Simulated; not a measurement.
CClInO (SMILES O=[C-][In][Cl]) (charge −1, doublet)

```xyz
4

C     0.6436   -0.8168   -0.8273
Cl   -0.3946    2.5921    0.4619
In   -1.3667    0.1526    0.1550
O     1.2956   -1.6851   -1.2948
```

Geometry: PBE-D3(BJ)/def2-SVPD; core potentials replace the inner electrons of In; the highest occupied orbital lies above zero, a sign that basis and functional describe the outermost electron poorly.

Method: isolated molecule in a Gaussian basis; Kohn-Sham density functional theory, functional PBE0.

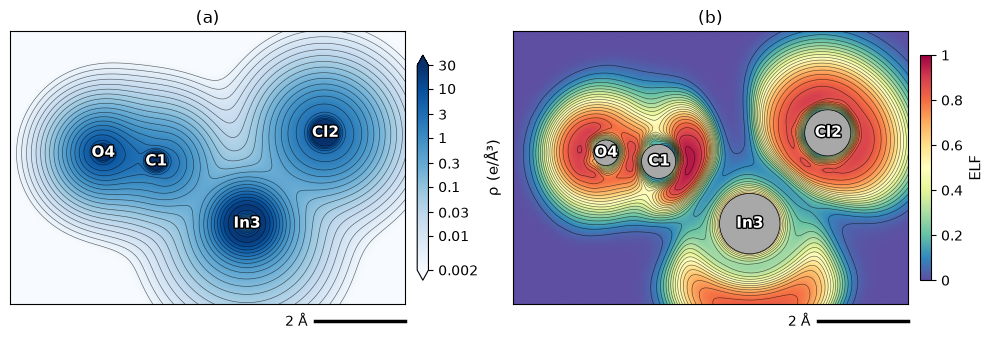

Figure 1. (a) electron density; (b) electron localisation function on the molecular plane. Grey discs cover the atomic cores in the ELF map.

What does the map show?

Answer.
- The section cuts through C, Cl, In and O sites.
- C–O (1.18 Å): ρ at the midpoint is about 3.6 e/Å³; the ELF peaks at about 0.85 between the atoms: a multiple bond.
- C–In (2.44 Å): ρ at the midpoint is about 0.32 e/Å³; the ELF peaks at about 0.95 in the valence shell of C, 0.7 Å from its nucleus, and drops to about 0.10 between the two atoms.
- In–Cl (2.64 Å): the density is about 0.32 e/Å³ at the midpoint; the ELF peaks at about 0.85 in the valence shell of Cl, 0.8 Å from its nucleus, and drops to about 0.15 between the two atoms.
- The ELF also peaks beside Cl2 and O4, away from the bonds: non-bonding electrons, paired or unpaired.

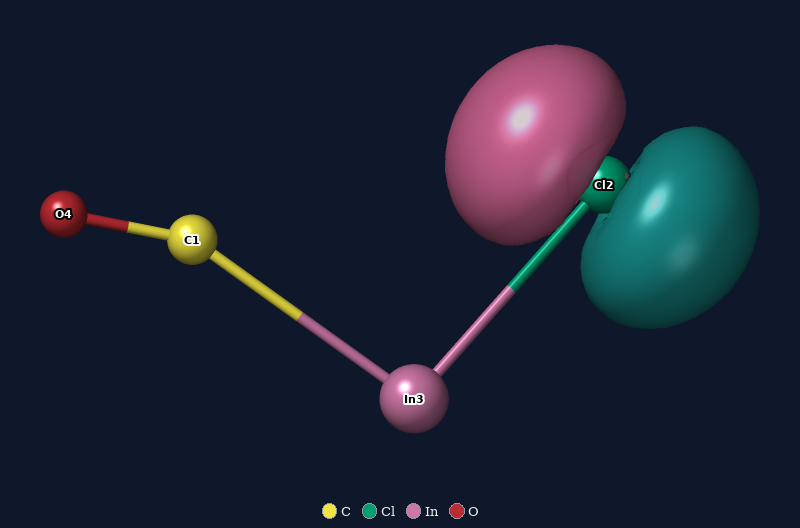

Figure 2. The HOMO−1 (β) at ±0.2 Å⁻³ᐟ² (teal and pink are the two phases), seen at an oblique angle.

Describe this orbital and give its energy.

Answer. It lies mainly on Cl2 (about 95 %); it is symmetric in the molecular plane (an in-plane orbital: σ, lone-pair or in-plane π type); largely a lone pair of Cl2. Its energy is −3.34 eV.

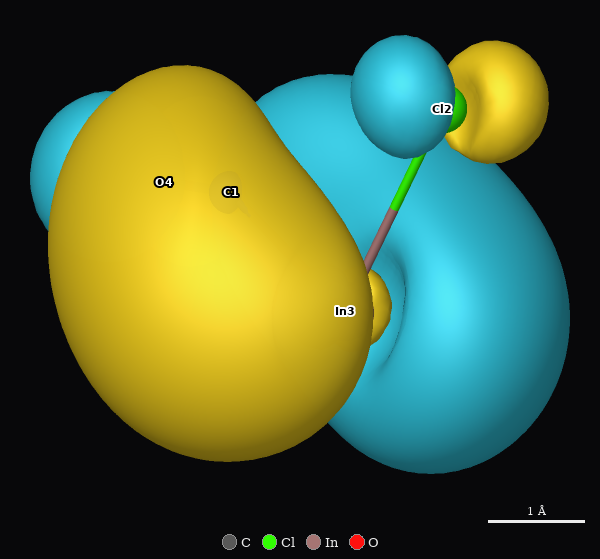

Figure 3. The HOMO (α) at ±0.06 Å⁻³ᐟ² (yellow and cyan are the two phases), seen at an oblique angle.

Where does this orbital lie, and at what energy?

Answer. Its weight (Hirshfeld) is mainly on In3 (about 50 %), C1 (about 35 %) and O4 (about 15 %); it changes sign across the molecular plane (π type); π-bonding across C1–In3; π-antibonding (a node) across C1–O4. Its energy is 0.28 eV.

The run behind this (4 atoms in its input) took 13 s of wall time on 2 threads of Intel Xeon Platinum 8259CL (Skylake/Cascade Lake). Command: `dft run input.yaml --threads 2 --pin off --max-ram 4350MiB --events-out events.jsonl --progress --plain --runs-dir runs`. The host was shared, so the time is rough. The program was a development build.
